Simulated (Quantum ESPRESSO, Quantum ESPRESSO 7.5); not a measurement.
# 2H-WS2 on 2H-MoS2, AA' stacking: a series in the field along the normal

Wanted: a table for 2H-WS2 on 2H-MoS2, AA' stacking against the field along the normal, and what can be fitted to it.

Program: Quantum ESPRESSO 7.5. Level of theory: plane-wave DFT, PBE, GBRV ultrasoft pseudopotentials (geometry by pw.x at PBE-D3(BJ), GBRV ultrasoft). Results are calculated unless marked as measured.

## 1. Starting point

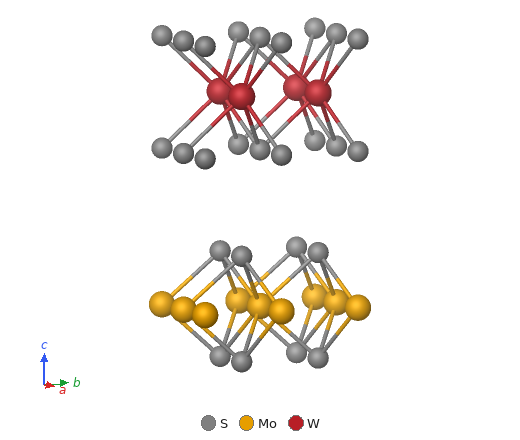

The starting structure, seen from the side, with the c axis up (sulfur grey, molybdenum orange, tungsten red). 2×2×1 cells are drawn. Bonds to atoms that aren't drawn are left out. Some periodic images of atoms are drawn too.

The cell holds 6 atoms: 4 S, 1 Mo and 1 W. Its edges and angles: a = 3.180 Å, b = 3.180 Å, c = 26.938 Å, α = 90.0°, β = 90.0°, γ = 120.0°. Vacuum lies along c.

Set-up: Cell and atoms are relaxed without a field with a D3(BJ) correction and then held. Sawtooth field with dipole correction, 17 Å of vacuum in the starting cell, Fermi-Dirac smearing of 0.002 Ry; bands along a path at each field.

Members -0.05, 0.1, -0.1, 0.2, -0.2, 0.3 and -0.3 took the same steps and show in the table alone.

## 2. Relaxing cell and ions of the reference

What the set-up leaves free in this member is relaxed.

ref.relax.in reads:

```
&control
  prefix = 'ref.relax'
  outdir = './out'
  pseudo_dir = './pseudo'
  nstep = 80
  forc_conv_thr = 0.0004
  calculation = 'vc-relax'
  etot_conv_thr = 1e-06
/
&system
  ibrav = 0
  nat = 6
  ntyp = 3
  ecutwfc = 50
  ecutrho = 250
  vdw_corr = 'grimme-d3'
  dftd3_version = 4
  occupations = 'smearing'
  smearing = 'fd'
  degauss = 0.004
/
&electrons
  conv_thr = 1e-09
  mixing_beta = 0.4
  electron_maxstep = 120
  mixing_mode = 'plain'
/
&ions
/
&cell
  cell_dofree = '2Dxy'
  press_conv_thr = 0.3
/
ATOMIC_SPECIES
  S   32.0600  s_pbe_v1.4.uspp.F.UPF
  Mo  95.9500  mo_pbe_v1.uspp.F.UPF
  W   183.8400  w_pbe_v1.2.uspp.F.UPF
CELL_PARAMETERS angstrom
  3.18000000000000 0.00000000000000 0.00000000000000
  -1.59000000000000 2.75396078403451 0.00000000000000
  0.00000000000000 0.00000000000000 26.93821797041854
ATOMIC_POSITIONS crystal
  S   0.333333333300 0.666666666700 0.315536833555
  Mo  0.000000000000 0.000000000000 0.376093878226
  S   0.333333333300 0.666666666700 0.436650922898
  S   0.000000000000 0.000000000000 0.555441260236
  W   0.333333333300 0.666666666700 0.619952213340
  S   0.000000000000 0.000000000000 0.684463166445
K_POINTS automatic
  12 12 1 0 0 0
```

On the command line:

```sh
OMP_NUM_THREADS=1 mpirun -n 4 pw.x -nk 4 -in ref.relax.in > ref.relax.out
```

Log:

```text
Program PWSCF v.7.5 starts
[citation notice left out]

     Parallel version (MPI & OpenMP), running on       4 processor cores
     Number of MPI processes:                 4
     Threads/MPI process:                     1

     MPI processes distributed on     1 nodes
[...]
Current dimensions of program PWSCF are:
     Max number of different atomic species (ntypx) = 10
     Max number of k-points (npk) =  40000
     Max angular momentum in pseudopotentials (lmaxx) =  4
     Message from routine setup:
     using ibrav=0 with symmetry is DISCOURAGED, use correct ibrav instead

     K-points division:     npool     =       4
     Subspace diagonalization in iterative solution of the eigenvalue problem:
     a serial algorithm will be used

     G-vector sticks info
     --------------------
     sticks:   dense  smooth     PW     G-vecs:    dense   smooth      PW
     Sum         625     499    151               106013    76255   12707

     Using Slab Decomposition

     bravais-lattice index     =            0
     lattice parameter (alat)  =       6.0093  a.u.
     unit-cell volume          =    1592.0267 (a.u.)^3
     number of atoms/cell      =            6
     number of atomic types    =            3
     number of electrons       =        52.00
     number of Kohn-Sham states=           31
     kinetic-energy cutoff     =      50.0000  Ry
     charge density cutoff     =     250.0000  Ry
     scf convergence threshold =      1.0E-09
     mixing beta               =       0.4000
     number of iterations used =            8  plain     mixing
     energy convergence thresh.=      1.0E-06
     force convergence thresh. =      4.0E-04
     press convergence thresh. =      3.0E-01
     Exchange-correlation= SLA  PW   PBE  PBE
                           (   1   4   3   4   0   0   0)
     nstep                     =           80

     celldm(1)=   6.009329  celldm(2)=   0.000000  celldm(3)=   0.000000
     celldm(4)=   0.000000  celldm(5)=   0.000000  celldm(6)=   0.000000

     crystal axes: (cart. coord. in units of alat)
               a(1) = (   1.000000   0.000000   0.000000 )
               a(2) = (  -0.500000   0.866025   0.000000 )
               a(3) = (   0.000000   0.000000   8.471138 )

     reciprocal axes: (cart. coord. in units 2 pi/alat)
               b(1) = (  1.000000  0.577350 -0.000000 )
               b(2) = (  0.000000  1.154701  0.000000 )
               b(3) = (  0.000000 -0.000000  0.118048 )

     PseudoPot. # 1 for S  read from file:
     ./pseudo/s_pbe_v1.4.uspp.F.UPF
     Pseudo is Ultrasoft + core correction, Zval =  6.0
     Generated by new atomic code, or converted to UPF format
     Using radial grid of  907 points,  6 beta functions with:
                l(1) =   0
                l(2) =   0
                l(3) =   1
                l(4) =   1
                l(5) =   2
                l(6) =   2
     Q(r) pseudized with  8 coefficients,  rinner =    1.300   1.300   1.300
                                                       1.300   1.300

     PseudoPot. # 2 for Mo read from file:
     ./pseudo/mo_pbe_v1.uspp.F.UPF
     Pseudo is Ultrasoft + core correction, Zval = 14.0
     Generated by new atomic code, or converted to UPF format
     Using radial grid of  889 points,  6 beta functions with:
                l(1) =   0
                l(2) =   0
                l(3) =   1
                l(4) =   1
                l(5) =   2
                l(6) =   2
     Q(r) pseudized with  6 coefficients,  rinner =    1.000   1.000   1.000
                                                       1.000   1.000

     PseudoPot. # 3 for W  read from file:
     ./pseudo/w_pbe_v1.2.uspp.F.UPF
     Pseudo is Ultrasoft + core correction, Zval = 14.0
     Generated by new atomic code, or converted to UPF format
     Using radial grid of  923 points,  8 beta functions with:
                l(1) =   0
                l(2) =   0
                l(3) =   0
                l(4) =   1
                l(5) =   1
                l(6) =   2
                l(7) =   2
                l(8) =   3
     Q(r) pseudized with  6 coefficients,  rinner =    1.350   1.350   1.350
                                                       1.350   1.350   1.350
                                                       1.350

     atomic species   valence    mass     pseudopotential
     S                 6.00    32.06000     S ( 1.00)
     Mo               14.00    95.95000     Mo( 1.00)
     W                14.00   183.84000     W ( 1.00)

      6 Sym. Ops. (no inversion) found

   Cartesian axes

     site n.     atom                  positions (alat units)
         1        S      tau(   1) = (  -0.0000000   0.5773503   2.6729560  )
         2        Mo     tau(   2) = (   0.0000000   0.0000000   3.1859430  )
         3        S      tau(   3) = (  -0.0000000   0.5773503   3.6989301  )
         4        S      tau(   4) = (   0.0000000   0.0000000   4.7052194  )
         5        W      tau(   5) = (  -0.0000000   0.5773503   5.2517006  )
         6        S      tau(   6) = (   0.0000000   0.0000000   5.7981818  )

     --------------------------------------------
     DFT-D3 Dispersion Correction (3-body terms):
     --------------------------------------------
       Reference C6 values for interpolation:

         atom   Coordination number   C6
         S          0.000           268.01
         S          0.995           261.99
         S          1.990           251.62
         Mo         0.000          1691.79
         Mo         1.942          1004.01
         Mo        11.056           674.22
         W          0.000          1628.72
         W          1.929          1086.81
         W         10.915           796.19

       Values used:

         atom   Coordination number  R0_AB[au]  C6      C8
         S          3.607            3.128    251.62  12327.25
         Mo         9.922            3.547    674.22  77634.20
         S          3.660            3.128    251.62  12327.25
         S          3.547            3.128    251.62  12327.25
         W          9.581            3.766    796.19 128250.55
         S          3.493            3.128    251.62  12327.25

         Molecular C6 ( Ry / a.u.^6 ) =     13819.70

     number of k points=    19  Fermi-Dirac smearing, width (Ry)=  0.0040
                       cart. coord. in units 2pi/alat
        k(    1) = (   0.0000000   0.0000000   0.0000000), wk =   0.0138889
        k(    2) = (   0.0000000   0.0962250   0.0000000), wk =   0.0833333
        k(    3) = (   0.0000000   0.1924501   0.0000000), wk =   0.0833333
[...]
0.00000000   0.00000000  -0.00042343            0.00        0.00      -62.29

     Energy error            =      2.6E-02 Ry
     Gradient error          =      7.2E-02 Ry/Bohr
     Cell gradient error     =      2.1E+01 kbar

     number of scf cycles    =   2
     number of bfgs steps    =   1

     enthalpy           old  =    -395.3594732324 Ry
     enthalpy           new  =    -395.3850921376 Ry

     CASE: enthalpy          _new < enthalpy          _old

     new trust radius        =       0.1139698948 bohr
     new conv_thr            =       0.0000000010 Ry

     new unit-cell volume =   1553.88971 a.u.^3 (   230.26270 Ang^3 )
     density =      2.94251 g/cm^3

CELL_PARAMETERS (angstrom)
   3.141680725  -0.000000000   0.000000000
  -1.570840363   2.720775319   0.000000000
   0.000000000   0.000000000  26.938217970

ATOMIC_POSITIONS (crystal)
S                0.3333333333        0.6666666667        0.3174132401
Mo              -0.0000000000       -0.0000000000        0.3761487165
S                0.3333333333        0.6666666667        0.4348824561
S                0.0000000000        0.0000000000        0.5596051772
W                0.3333333333        0.6666666667        0.6198996612
S               -0.0000000000       -0.0000000000        0.6801890237

[...]
NEW-OLD atomic charge density approx. for the potential
     New effective cutoffs (rho, wfc):  255.92   51.22

     Check: negative core charge=   -0.000001

     negative rho (up, down):  6.954E-02 0.000E+00

     total cpu time spent up to now is      174.6 secs

     per-process dynamical memory:   139.0 Mb

     Self-consistent Calculation

     iteration #  1     ecut=    50.00 Ry     beta= 0.40
     Davidson diagonalization with overlap
     c_bands:  1 eigenvalues not converged
     ethr =  1.00E-06,  avg # of iterations = 12.0

     negative rho (up, down):  6.957E-02 0.000E+00

     total cpu time spent up to now is      184.2 secs

     total energy              =    -395.39802812 Ry
     estimated scf accuracy    <       0.00372336 Ry

[...]
iteration # 14     ecut=    50.00 Ry     beta= 0.40
[...]
negative rho (up, down):  6.955E-02 0.000E+00

[...]
End of self-consistent calculation

[...]
the Fermi energy is     2.7579 ev

!    total energy              =    -395.39939717 Ry
     estimated scf accuracy    <          7.2E-10 Ry
     smearing contrib. (-TS)   =      -0.00000001 Ry
     internal energy E=F+TS    =    -395.39939716 Ry

     The total energy is F=E-TS. E is the sum of the following terms:
     one-electron contribution =   -3045.17888846 Ry
     hartree contribution      =    1527.77642582 Ry
     xc contribution           =     -94.47373557 Ry
     ewald contribution        =    1216.62844065 Ry
     DFT-D3 Dispersion         =      -0.15163960 Ry

     convergence has been achieved in  14 iterations

     negative rho (up, down):  6.955E-02 0.000E+00

     Forces acting on atoms (cartesian axes, Ry/au):

     atom    1 type  1   force =    -0.00000000   -0.00000000    0.00871282
     atom    2 type  2   force =     0.00000000    0.00000000    0.00119670
     atom    3 type  1   force =     0.00000000    0.00000000   -0.00622232
     atom    4 type  1   force =    -0.00000000   -0.00000000    0.02754218
     atom    5 type  3   force =     0.00000000    0.00000000   -0.00134411
     atom    6 type  1   force =     0.00000000    0.00000000   -0.02988527

     Total force =     0.042066     Total SCF correction =     0.000191

     Computing stress (Cartesian axis) and pressure

     negative rho (up, down):  6.955E-02 0.000E+00
          total   stress  (Ry/bohr**3)                   (kbar)     P=       -9.75
  -0.00001205   0.00000000   0.00000000           -1.77        0.00        0.00
  -0.00000000  -0.00001205   0.00000000           -0.00       -1.77        0.00
   0.00000000   0.00000000  -0.00017479            0.00        0.00      -25.71

     Energy error            =      1.4E-02 Ry
     Gradient error          =      3.0E-02 Ry/Bohr
     Cell gradient error     =      1.8E+00 kbar

     number of scf cycles    =   3
     number of bfgs steps    =   2

     enthalpy           old  =    -395.3850921376 Ry
     enthalpy           new  =    -395.3993971666 Ry

     CASE: enthalpy          _new < enthalpy          _old

     new trust radius        =       0.0710440139 bohr
     new conv_thr            =       0.0000000007 Ry

     new unit-cell volume =   1548.47487 a.u.^3 (   229.46030 Ang^3 )
     density =      2.95280 g/cm^3

CELL_PARAMETERS (angstrom)
   3.136202045  -0.000000000   0.000000000
  -1.568101022   2.716030642   0.000000000
   0.000000000   0.000000000  26.938217970

ATOMIC_POSITIONS (crystal)
S                0.3333333333        0.6666666667        0.3178798134
Mo               0.0000000000        0.0000000000        0.3761924251
S                0.3333333333        0.6666666667        0.4345059530
S               -0.0000000000       -0.0000000000        0.5609155782
W                0.3333333333        0.6666666667        0.6198510776
S                0.0000000000        0.0000000000        0.6787934275

[...]
NEW-OLD atomic charge density approx. for the potential
     New effective cutoffs (rho, wfc):  256.81   51.40

     Check: negative core charge=   -0.000001

     negative rho (up, down):  6.952E-02 0.000E+00

     total cpu time spent up to now is      239.4 secs

     per-process dynamical memory:   139.0 Mb

[...]
!    total energy              =    -395.40145133 Ry
[...]
Total force =     0.004500     Total SCF correction =     0.000066
[...]
number of bfgs steps    =   3
[...]
new trust radius        =       0.0103040234 bohr
[...]
!    total energy              =    -395.40165736 Ry
[...]
Total force =     0.003881     Total SCF correction =     0.000013
[...]
number of bfgs steps    =   4
[...]
new trust radius        =       0.0113344258 bohr
[...]
!    total energy              =    -395.40182654 Ry
[...]
Total force =     0.003709     Total SCF correction =     0.000017
[...]
number of bfgs steps    =   5
[...]
new trust radius        =       0.0170016387 bohr
[...]
!    total energy              =    -395.40315965 Ry
[...]
Total force =     0.021181     Total SCF correction =     0.000110
[...]
number of bfgs steps    =  16
[...]
new trust radius        =       0.1261489741 bohr
[...]
!    total energy              =    -395.40349345 Ry
[...]
Total force =     0.020167     Total SCF correction =     0.000080
[...]
number of bfgs steps    =  17
[...]
new trust radius        =       0.0209405040 bohr
[...]
Self-consistent Calculation

     iteration #  1     ecut=    50.00 Ry     beta= 0.40
     Davidson diagonalization with overlap
     ethr =  1.00E-06,  avg # of iterations =  6.0

     Threshold (ethr) on eigenvalues was too large:
     Diagonalizing with lowered threshold

     Davidson diagonalization with overlap
     ethr =  5.40E-08,  avg # of iterations =  4.2

     negative rho (up, down):  7.053E-02 0.000E+00

     total cpu time spent up to now is     1140.4 secs

     total energy              =    -395.40377288 Ry
     estimated scf accuracy    <       0.00004053 Ry

[...]
iteration #  5     ecut=    50.00 Ry     beta= 0.40
[...]
negative rho (up, down):  7.052E-02 0.000E+00

[...]
[key lines of the parts left out:]
total energy              =    -395.40378541 Ry
the Fermi energy is     2.7603 ev
convergence has been achieved in  13 iterations
```

Wall time 24 min (4 MPI ranks of Arm Neoverse V1, shared host); peak memory 1.3 GiB; 1.6 h of CPU time.

The steps of the relaxation (22 of 23):

| step | energy less that of the first step (eV) | largest force (eV/Å) | volume (Å³) |
| --- | --- | --- | --- |
| 1 | 0.0000 | 2.6639 | 235.91 |
| 2 | -0.3486 | 1.8398 | 232.90 |
| 3 | -0.5432 | 0.7684 | 230.26 |
| 4 | -0.5711 | 0.0913 | 229.46 |
| 5 | -0.5739 | 0.0739 | 230.06 |
| 6 | -0.5762 | 0.0623 | 230.72 |
| 7 | -0.5782 | 0.0766 | 231.72 |
| 8 | -0.5788 | 0.0690 | 232.28 |
| 9 | -0.5790 | 0.0495 | 232.49 |
| 10 | -0.5794 | 0.0437 | 232.60 |
| 11 | -0.5799 | 0.0689 | 232.70 |
| 13 | -0.5817 | 0.1545 | 232.88 |
| 14 | -0.5834 | 0.2091 | 232.97 |
| 15 | -0.5860 | 0.2728 | 233.07 |
| 16 | -0.5896 | 0.3434 | 233.18 |
| 17 | -0.5944 | 0.3933 | 233.24 |
| 18 | -0.5989 | 0.3595 | 233.11 |
| 19 | -0.6029 | 0.2423 | 232.81 |
| 20 | -0.6054 | 0.1246 | 232.56 |
| 21 | -0.6063 | 0.0022 | 232.35 |
| 22 | -0.6063 | 0.0003 | 232.37 |
| 23 | -0.6051 | 0.0017 | 232.37 |

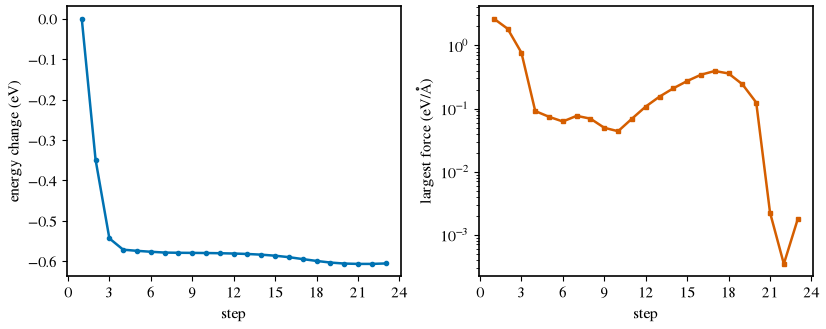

Energy and largest force along the relaxation.

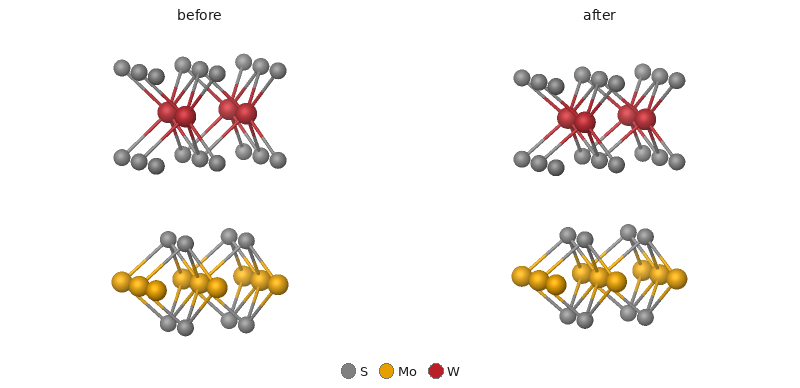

Before and after, at one scale. Bonds to atoms that aren't drawn are left out.

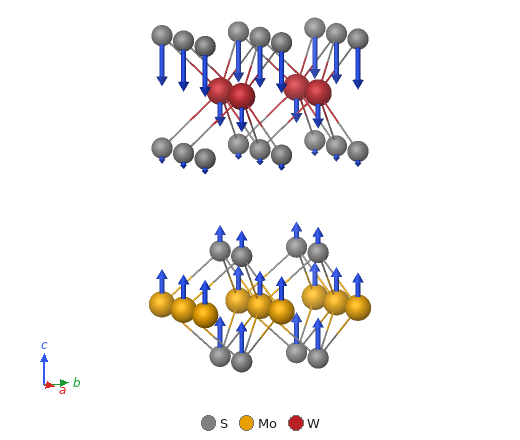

Displacements in the relaxation, exaggerated, measured against the changing cell; the longest in the cell stands for 0.38 Å. Bonds to atoms that aren't drawn are left out. 2×2×1 cells are drawn. Some periodic images of atoms are drawn too.

```csv
cell as run,before,after,change
a (Å),3.180,3.156,-0.8 %
b (Å),3.180,3.156,-0.8 %
```

The atoms that moved most (Å, along periodic axes as changes of fractional coordinates times the final cell, across vacuum about the mean position):

```csv
atom,dx,dy,dz,length
S6,0.000,0.000,-0.382,0.382
S1,0.000,0.000,0.289,0.289
W5,0.000,0.000,-0.223,0.223
Mo2,0.000,0.000,0.223,0.223
S3,0.000,0.000,0.156,0.156
S4,0.000,0.000,-0.062,0.062
```

 The last row is no step: it is a fresh SCF in the final cell with a new plane-wave basis, +1 meV from the row before.

Numbers from this step:

```
free energy  : -5379.7448 eV
Fermi energy : 2.799 eV
```

[end of part 1 of 4]

[Logs are printed without paths, hosts, clocks, repeated set-up lines and the standing remarks that a program may print on its own settings, such as how far it seeks lower states.]

[Hosts, paths, dates, database ids (printed as entryN), source tags and the programs' standing remarks are cut or masked in the printed files.]

[Maps of the electrostatic potential energy from the unnamed code leave out the sawtooth potential of an applied field or a dipole correction, so their vacuum need not be flat; planar profiles and work functions include it.]
